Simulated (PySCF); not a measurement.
**H$_{4}$N, charge +1, SMILES `[NH4+]`: what the electrons do**

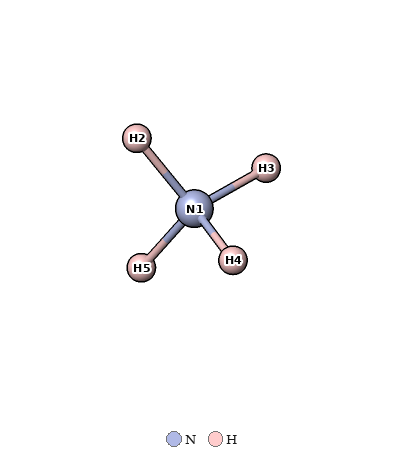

The molecule, with its atoms numbered as below. No frequency check shows the geometry to be a minimum.

Geometry (Å), atoms numbered from 1:

```
N1       0.0000   -0.0000    0.0000
H2       0.8250   -0.5944    0.1611
H3      -0.8250   -0.5944   -0.1611
H4      -0.1611    0.5944    0.8250
H5       0.1611    0.5944   -0.8250
```

## 1. Bonding charge

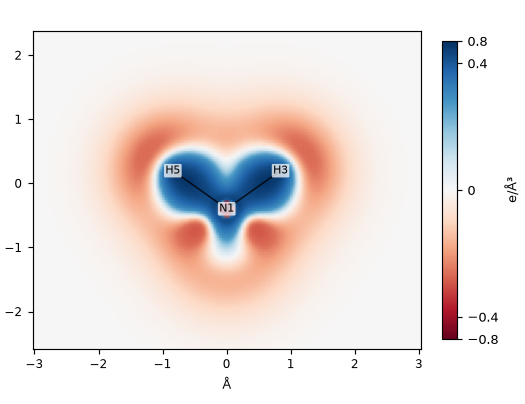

Deformation density (molecule less spherical, spin-averaged free atoms) in the plane of N1, H3 and H5; colour scale in e/Å³, logarithmic beyond ±0.1; blue: gain, red: loss.

PySCF calculation, PBE0/6-31+G*, gas phase; geometry: GFN2-xTB.

Question: How much density has each bond in this plane gained at its critical point, relative to the free atoms?

Answer: N1–H3 and N1–H5: +0.71 e/Å³ at the bond critical point (bond length 1.03 Å). In all, 0.6 electrons gather in the regions of gain relative to the promolecule of neutral atoms (the regions of loss give up this much and the cation's charge besides).

## 2. Bond critical points

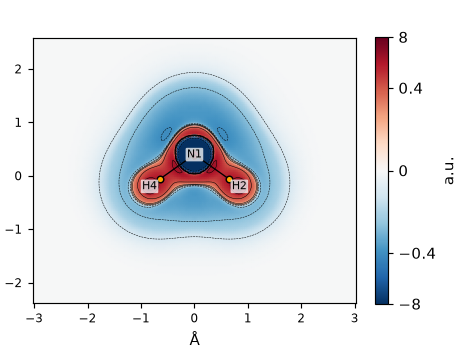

Negative Laplacian of the density (−∇²ρ) in the plane of N1, H2 and H4 (red positive, blue negative, colour scale in a.u., logarithmic beyond ±0.04), with bond paths and bond critical points (dots).

Question: Sort the bonds in the plane by the sign of ∇²ρ at their critical points.

Answer: Concentrated (∇²ρ < 0): N1–H2 and N1–H4 (−1.62 a.u.). At none is it depleted.

Question: Where along N1–H2 does the critical point lie?

Answer: 0.80 Å from N1 and 0.23 Å from H2.

## 3. Electrostatic potential

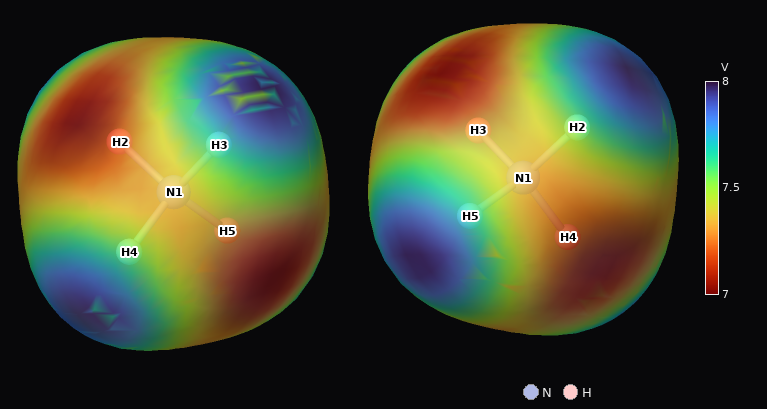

Electrostatic potential on the surface of electron density 0.001 a.u. (back view left, front view right).

Question: Where are the extremes of the potential on the surface?

Answer: Highest: 7.98 V, 1.1 Å from H2. Lowest: 7.06 V, near H4 (1.73 Å), H2 (1.74 Å), H5 (1.81 Å) and N1 (1.81 Å), and at like points elsewhere. The surface is sampled at points, so like sites can differ by a few per cent and only the strongest of them is named.

Question: What volume does the surface enclose?

Answer: About 30 Å³.

## 4. In an electric field

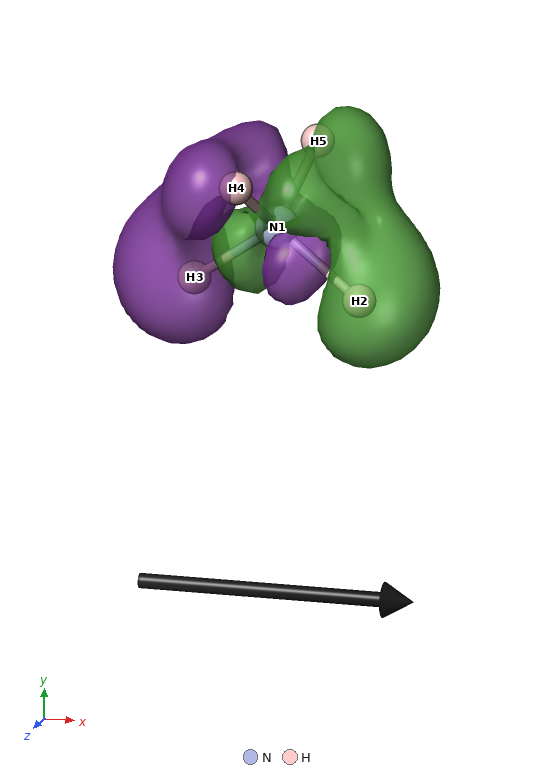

Change of the electron density in a uniform field of 0.21 V/Å along +x (arrow), surfaces at ±0.0015 e/Å³ (purple: gain, green: loss).

Method: r2SCAN/aug-cc-pVDZ; geometry: GFN2-xTB; program: PySCF.

Question: How large is the response?

Answer: The induced dipole is 0.09 D (along the field); α along this axis, from the fields in both directions, is 9 bohr³ (1.4 Å³).

Question: Which atoms gain and lose the most charge?

Answer: Electrons gather most on H3 (Hirshfeld charge changes by −0.005 e) and leave H2 most (+0.005 e); 0.013 electrons are displaced in all.

## 5. Removing or adding an electron

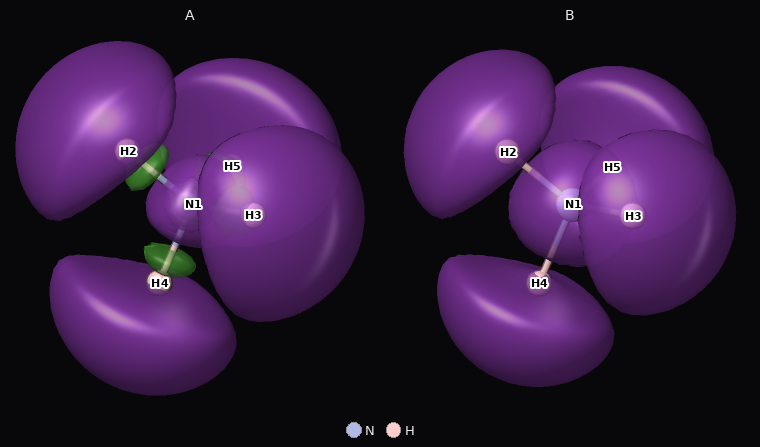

The Fukui function f⁺ from two separate SCF calculations and the density of the LUMO, at ±0.015 e/Å³ (purple positive, green negative).

Method: LDA (SVWN)/def2-TZVP; geometry: GFN2-xTB; program: PySCF.

Question: Which panel is which, and how good is the frozen-orbital picture?

Answer: A is f⁺ (it has negative regions), B the LUMO density. The LUMO lies on N1 (26 %) and H2, H3, H4 and H5 (18 % each); f⁺ (Hirshfeld-condensed) is largest on H2, H3, H4 and H5 (0.21 each) and N1 (0.16); the vertical electron affinity is 4.34 eV (the stability of the neutral species's solution wasn't checked; rough: the basis has no diffuse functions). Relaxation shifts 10 % of the electron between atoms. The orbital energy is −6.75 eV.

## 6. Localised orbitals

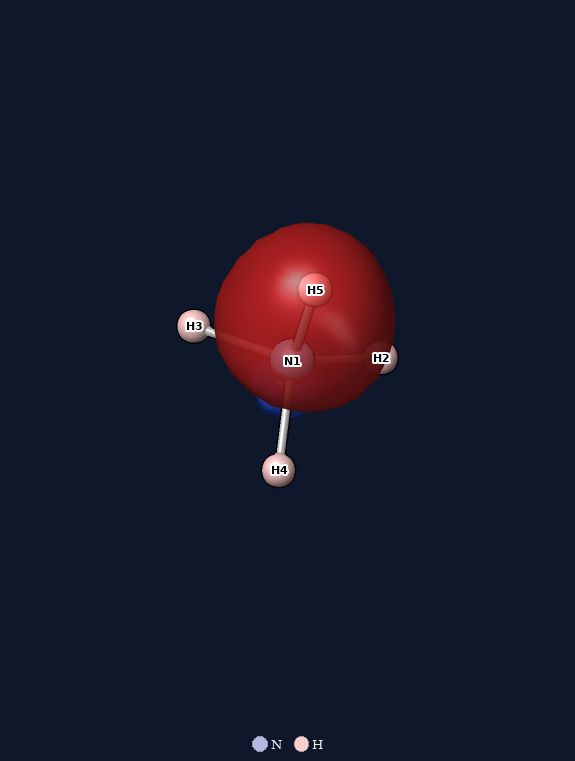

Foster–Boys orbitals, occupied; each surface holds about 80 % of the orbital's density. Energies are diagonal elements of the Fock matrix.

Level of theory: ωB97X/def2-SVP (PySCF), at a geometry from GFN2-xTB.

Question: What does this orbital represent?

Answer: σ bond N1–H5 (N1 66 %, H5 34 %; −28.3 eV).

The PySCF runs shown took 0.96 s, 3.7 s, 4.5 s and 0.86 s on 1 thread of AMD EPYC 9R45 96-Core Processor (Zen 5) (shared host).
